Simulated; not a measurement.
# Fe/AgBr/Fe: conductance against the thickness of the layer, part 2 of 9

Aim: the conductance of Fe/AgBr/Fe junctions as the barrier thickens. Both electrodes are Fe bcc(001) sqrt2 x sqrt2; the barrier is AgBr rock salt(001) (non-polar). In the first transport cell, after relaxation, the nearest pair of electrode and barrier is Fe–Br at 2.65 Å, along the normal, at the lower face and Fe–Br at 2.65 Å, along the normal, at the upper one. All share a net of side 4.13 Å, which strains the lower electrode by +3.2 % and the barrier by +0.0 %, against typed lattice constants near PBE's. The first steps treat the bulk electrodes alone.

PBE DFT, plane waves, PAW files (the session's first sound run).

So far: The starting structure; The strained electrode.

## 3. Relaxation

System of this step: Fe/AgBr/Fe. The cell holds 22 atoms: 16 Fe, 3 Br and 3 Ag. Cell: a = 4.130 Å, b = 4.130 Å, c = 35.780 Å, α = 90.0°, β = 90.0°, γ = 90.0°. Vacuum lies along c.

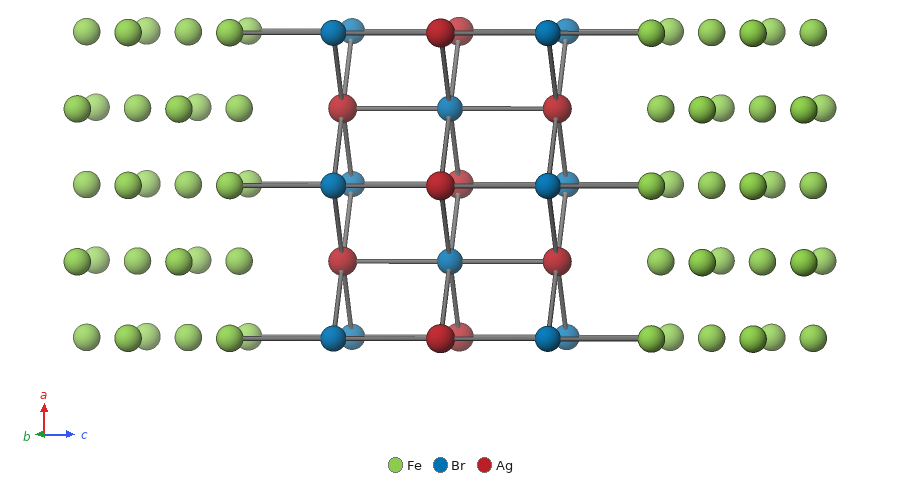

The cell of this step (iron green, bromine blue, silver red). 2×1×1 cells are drawn. Some periodic images of atoms are drawn too.

The starting distances are typed guesses, too rough for a quantity that is exponential in distance. A short slab in vacuum serves: only the barrier and the layers next to it are taken over, and later cells can add or drop layers in the barrier's middle. The dipole correction removes the field that unlike faces would set up across the vacuum.

The input, input.yaml:

```yaml
crystal:
  lattice:
    - [4.13, 0.0, 0.0]
    - [0.0, 4.13, 0.0]
    - [0.0, 0.0, 35.7797714779]
  atoms:
    - { symbol: Fe, position: [0.5, 0.0, 0.223590025], spin: 2.4 }
    - { symbol: Fe, position: [0.0, 0.5, 0.223590025], spin: 2.4 }
    - { symbol: Fe, position: [0.0, 0.0, 0.2622536914], spin: 2.4 }
    - { symbol: Fe, position: [0.5, 0.5, 0.2622536914], spin: 2.4 }
    - { symbol: Fe, position: [0.5, 0.0, 0.3009173578], spin: 2.4 }
    - { symbol: Fe, position: [0.0, 0.5, 0.3009173578], spin: 2.4 }
    - { symbol: Fe, position: [0.0, 0.0, 0.3395810242], spin: 2.4 }
    - { symbol: Fe, position: [0.5, 0.5, 0.3395810242], spin: 2.4 }
    - { symbol: Br, position: [0.0, 0.0, 0.418396508] }
    - { symbol: Ag, position: [0.5, 0.5, 0.418396508] }
    - { symbol: Br, position: [0.5, 0.5, 0.5] }
    - { symbol: Ag, position: [0.0, 0.0, 0.5] }
    - { symbol: Br, position: [0.0, 0.0, 0.581603492] }
    - { symbol: Ag, position: [0.5, 0.5, 0.581603492] }
    - { symbol: Fe, position: [0.0, 0.0, 0.6604189758], spin: 2.4 }
    - { symbol: Fe, position: [0.5, 0.5, 0.6604189758], spin: 2.4 }
    - { symbol: Fe, position: [0.5, 0.0, 0.6990826422], spin: 2.4 }
    - { symbol: Fe, position: [0.0, 0.5, 0.6990826422], spin: 2.4 }
    - { symbol: Fe, position: [0.0, 0.0, 0.7377463086], spin: 2.4 }
    - { symbol: Fe, position: [0.5, 0.5, 0.7377463086], spin: 2.4 }
    - { symbol: Fe, position: [0.5, 0.0, 0.776409975], spin: 2.4 }
    - { symbol: Fe, position: [0.0, 0.5, 0.776409975], spin: 2.4 }
magnetization:
  spin_polarized: true
kpoints:
  mp_grid: { grid: [6, 6, 1] }
scf:
  occupations: { method: fermi_dirac, width: 0.1 }
  max_iter: 150
hamiltonian:
  xc: pbe
efield:
  axis: 3
  dipole_correction: true
relax:
  f_tol: 0.04
  max_steps: 60
output:
  forces: true
```

The run is started by

```
dft run input.yaml --threads 8 --pin off --max-ram 40960MiB --backend cuda --events-out ev --progress --plain --runs-dir out
```

Numbers of over 12 decimals in the logs are rounded to 6 here.

Output:

```text
[...]
Crystal: 22 atoms, lattice volume = 610.292 Å³
Basis set: ecut = 420 eV, 11895 PW (Γ), exchange–correlation on 60×60×480 points (8 copies of the dense FFT grid, shifted against one another)
Bands: 224, of which v1, the nominal top of the filled ones, is band 167 counted from 1 (166 counted from 0)
Symmetry: 8 space group operations
k-points: 10 of 36
[...]
Starting moments: Σ|m| = 38.4 μB on 16 of 22 sites
[...]
SCF iter   1: F=—  HF=-102797.128999 eV  |F-HF|=—  |Δ(HF+E_count)|=         —  Δρ=4.19e-2 (↑3.02e-2 ↓4.19e-2)  dr2=2.67e2  dr2_m=3.28e0  M=38.676 μB ∫|m|=39.468 μB  β_m=1.00  ethr=3.10e-3  p=-0.000 e·Å  D=-4.18e-14 V/Å  ΔV_dip=0.00 eV  dr2_dipole=9.85e-9  V_vac-E_F(+/−)=6.64/6.64 eV  ⟨swp⟩=7.4  Hψ=19342  notcnv=0  defer=220
[...]
efield: sawtooth ramp at fractional position 0.9500 (placed from the atoms, in the widest stretch of the axis that holds none; the zero of the levels goes with the place), width 0.1000; the density the first Hamiltonian is built on has a dipole p = -0.000 e·Å; the dipole correction subtracts the counter field D = -4.18e-14 V/Å, which shifts the + side's vacuum level by +0.00 eV against the − side's; the planar-averaged density in the ramp window peaks in size at 1.8e-5 e/Å³
[...]
spin=Collinear: LDOS preconditioning applied to the charge; magnetization (m = ρ↑ − ρ↓) channel mixes plain (no charge-response kernel on spin).
SCF iter   2: F=—  HF=-102791.825461 eV  |F-HF|=—  |Δ(HF+E_count)|=    5.30e0  Δρ=2.29e-2 (↑2.29e-2 ↓1.54e-2)  dr2=5.67e1  dr2_m=5.78e-1  M=39.960 μB ∫|m|=41.433 μB  β_m=0.37  ethr=3.10e-3  p=0.000 e·Å  D=1.77e-6 V/Å  ΔV_dip=-0.00 eV  dr2_dipole=2.18e-6  V_vac-E_F(+/−)=5.50/5.50 eV  ⟨swp⟩=2.3  Hψ=7602  notcnv=0  defer=416
density mixer auto → msr1: a metal under ldos (density of states about μ 2.26 of a free-electron gas's, 172 screened modes)
[...]
SCF 1 converged in 12 iterations: F = -102800.875912 eV  dr2 = 4.35e-6
[...]
relax step   1: F+E_penalty+E_count = -102800.87591164 eV  Δ(F+E_penalty+E_count) = +0.000e0 eV  max|allowed force component| = 6.252e-1 eV/Å  Δτ_max = 0.0000 Å  (12 SCF iters, dr2 threshold 4.00e-5 eV, accepted)
[...]
SCF 2 converged in 9 iterations: F = -102801.020141 eV  dr2 = 7.73e-6
relax step   2: F+E_penalty+E_count = -102801.02014089 eV  Δ(F+E_penalty+E_count) = -1.442e-1 eV  max|allowed force component| = 3.613e-1 eV/Å  Δτ_max = 0.0790 Å  (9 SCF iters, dr2 threshold 2.44e-5 eV, accepted)
[...]
SCF 3 converged in 10 iterations: F = -102801.100407 eV  dr2 = 6.05e-7
[...]
relax step   3: F+E_penalty+E_count = -102801.10040747 eV  Δ(F+E_penalty+E_count) = -8.027e-2 eV  max|allowed force component| = 4.697e-2 eV/Å  Δτ_max = 0.1314 Å  (10 SCF iters, dr2 threshold 8.16e-6 eV, accepted)
[...]
SCF 4 converged in 11 iterations: F = -102801.102007 eV  dr2 = 2.53e-8
relax step   4: F+E_penalty+E_count = -102801.10200670 eV  Δ(F+E_penalty+E_count) = -1.599e-3 eV  max|allowed force component| = 2.373e-2 eV/Å  Δτ_max = 0.0216 Å  (11 SCF iters, accepted)
[...]
SCF converged after 11 iterations
[...]
Per-site moments (μB) at R_I (Å): [(2.896314, 1.003398), (2.896314, 1.003398), (2.392612, 1.005642), (2.354412, 1.003398), (2.433745, 0.995283), (2.433745, 0.995283), (2.927513, 1.024684), (2.735664, 0.995283), (0.040539, 1.094019), (0.036429, 1.109201), (0.00931288, 1.204645), (0.010077, 1.204645), (0.040539, 1.094017), (0.036429, 1.109199), (2.927512, 1.024684), (2.735665, 0.9952829617 [...]
Free energy (F): -102801.102007 eV
[...]
Internal energy: -102800.413259 eV  (E = F + TS)
E sigma→0 (E₀):  -102800.757633 eV
Entropy (-TS):   -0.688747 eV (-31.307 meV/atom)
Fermi energy:    6.094875 eV
Dipole field:    D = 0.000003 V/Å  (p = 0.000010 e·Å, saw-weighted, corrected)
Work function:   Φ+ = 3.8798 eV   Φ− = 3.8799 eV
Levels:          The Fermi level and band energies are counted from a zero that moves with the ramp; work functions are not
[...]
--- Forces (eV/Å), atoms counted from 1 ---
  atom   1  Fe     0.00000000     0.00000000     0.01242490
  atom   2  Fe     0.00000000     0.00000000     0.01242490
  atom   3  Fe     0.00000000     0.00000000     0.01328207
  atom   4  Fe     0.00000000     0.00000000     0.01230769
  atom   5  Fe    -0.00000000     0.00000000    -0.02368839
  atom   6  Fe    -0.00000000     0.00000000    -0.02368839
  atom   7  Fe    -0.00000000     0.00000000    -0.00298342
  atom   8  Fe     0.00000000     0.00000000    -0.00249864
  atom   9  Br     0.00000000     0.00000000     0.00498468
  atom  10  Ag     0.00000000     0.00000000    -0.00219283
  atom  11  Br     0.00000000     0.00000000     0.00000141
  atom  12  Ag     0.00000000     0.00000000    -0.00000062
  atom  13  Br    -0.00000000     0.00000000    -0.00499432
  atom  14  Ag    -0.00000000     0.00000000     0.00218426
  atom  15  Fe     0.00000000     0.00000000     0.00299054
  atom  16  Fe    -0.00000000     0.00000000     0.00252093
  atom  17  Fe     0.00000000     0.00000000     0.02373265
  atom  18  Fe     0.00000000     0.00000000     0.02373265
  atom  19  Fe    -0.00000000     0.00000000    -0.01331799
  atom  20  Fe    -0.00000000     0.00000000    -0.01234026
  atom  21  Fe     0.00000000     0.00000000    -0.01244145
  atom  22  Fe     0.00000000     0.00000000    -0.01244145
  max |Σ_I F_I| component: 1.08e-6 eV/Å
--- Relaxed structure (4 steps of the walk, 4 accepted, 0 SCFs on fresh bases) ---
  F+E_penalty+E_count = -102801.10200670 eV   max|allowed force component| = 2.373e-2 eV/Å
  atoms:
    - { symbol: Fe, position: [0.5, 0.0, 0.228866] }
    - { symbol: Fe, position: [0, 0.5, 0.228866] }
    - { symbol: Fe, position: [0, 0.0, 0.265083] }
    - { symbol: Fe, position: [0.5, 0.5, 0.264797] }
    - { symbol: Fe, position: [0.5, 0.0, 0.305456] }
    - { symbol: Fe, position: [0, 0.5, 0.305456] }
    - { symbol: Fe, position: [0, 0.0, 0.344046] }
    - { symbol: Fe, position: [0.5, 0.5, 0.340335] }
    - { symbol: Br, position: [0, 0.0, 0.418170] }
    - { symbol: Ag, position: [0.5, 0.5, 0.415488] }
    - { symbol: Br, position: [0.5, 0.5, 0.500000] }
    - { symbol: Ag, position: [0, 0.0, 0.500000] }
    - { symbol: Br, position: [0, 0.0, 0.581830] }
    - { symbol: Ag, position: [0.5, 0.5, 0.584512] }
    - { symbol: Fe, position: [0, 0.0, 0.655954] }
    - { symbol: Fe, position: [0.5, 0.5, 0.659665] }
    - { symbol: Fe, position: [0.5, 0.0, 0.694544] }
    - { symbol: Fe, position: [0, 0.5, 0.694544] }
    - { symbol: Fe, position: [0, 0.0, 0.734917] }
    - { symbol: Fe, position: [0.5, 0.5, 0.735204] }
    - { symbol: Fe, position: [0.5, 0.0, 0.771134] }
    - { symbol: Fe, position: [0, 0.5, 0.771134] }
```

Wall time 16 s (1 × NVIDIA GB200 with 8 threads of Arm Neoverse V2, shared host); peak memory 1.5 GiB; 78 s of CPU time.

Relaxation path:

| step | energy less that of the first step (eV) | largest force component (eV/Å) |
| --- | --- | --- |
| 1 | 0.0000 | 0.6252 |
| 2 | -0.1442 | 0.3613 |
| 3 | -0.2245 | 0.0470 |
| 4 | -0.2261 | 0.0237 |

The run keeps the 8 symmetry operations that it works with, so distortions that break them were not tested.

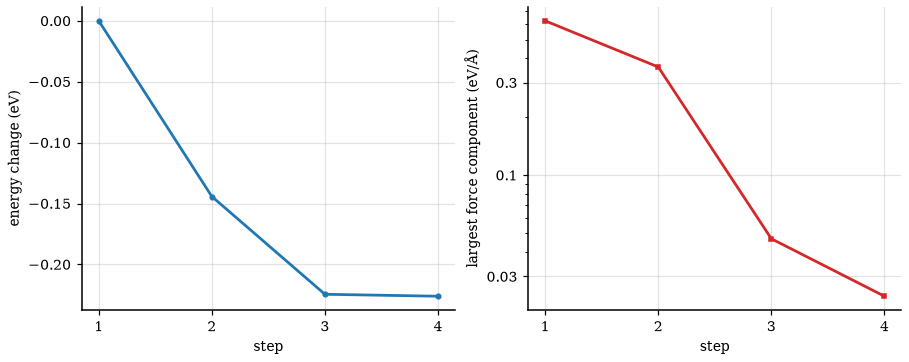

Energy and largest force along the relaxation.

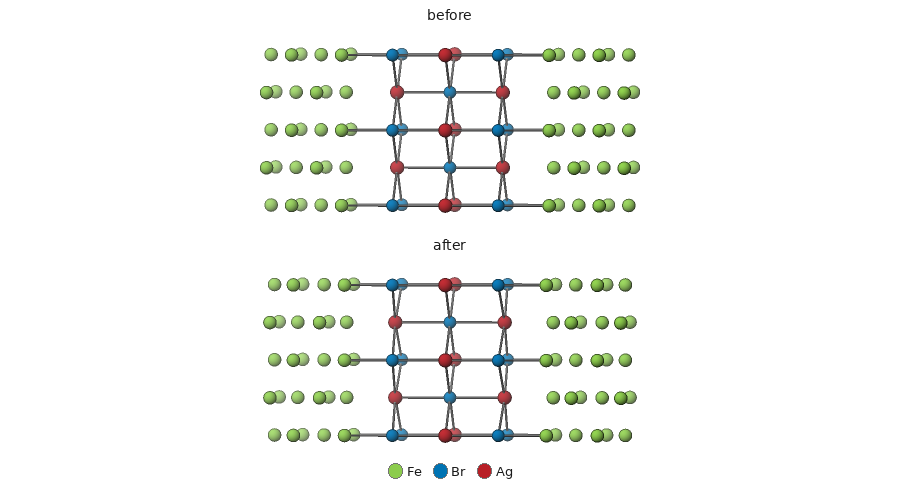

The structure before and after the relaxation, drawn at the same scale.

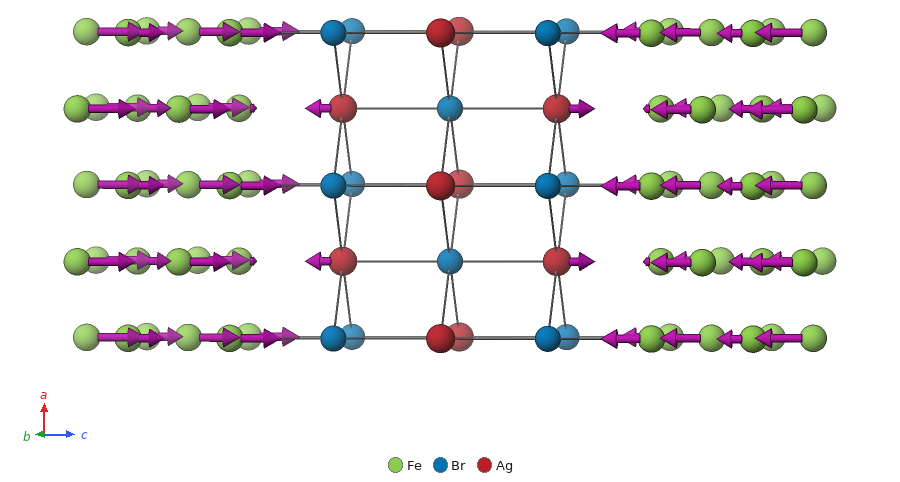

Displacements in the relaxation, exaggerated; the longest in the cell stands for 0.19 Å. 2×1×1 cells are drawn. Some periodic images of atoms are drawn too.

The atoms that moved most (Å):

| atom | dx | dy | dz | length |
| --- | --- | --- | --- | --- |
| Fe1 | 0.000 | 0.000 | 0.189 | 0.189 |
| Fe2 | 0.000 | 0.000 | 0.189 | 0.189 |
| Fe21 | 0.000 | 0.000 | -0.189 | 0.189 |
| Fe22 | 0.000 | 0.000 | -0.189 | 0.189 |
| Fe18 | 0.000 | 0.000 | -0.162 | 0.162 |
| Fe17 | 0.000 | 0.000 | -0.162 | 0.162 |
| Fe6 | 0.000 | 0.000 | 0.162 | 0.162 |
| Fe5 | 0.000 | 0.000 | 0.162 | 0.162 |

This step gave:

```
free energy               : -102801.1020 eV
Fermi energy              : 6.095 eV
total moment              : 42.79 μB
absolute moment           : 44.66 μB
work function, upper face : 3.880 eV
work function, lower face : 3.880 eV
dipole moment             : 1.00e-5 e·Å
dipole field              : 2.98e-6 V/Å
```

The largest force component on a free atom ends at 0.024 eV/Å. The work functions of the outer faces are 3.88 and 3.88 eV.

[end of part 2 of 9]

[Logs are printed without paths, hosts, clocks, repeated set-up lines and the standing remarks that a program may print on its own settings, such as how far it seeks lower states.]

[Hosts, paths, dates, database ids (printed as entryN), source tags and the programs' standing remarks are cut or masked in the printed files.]
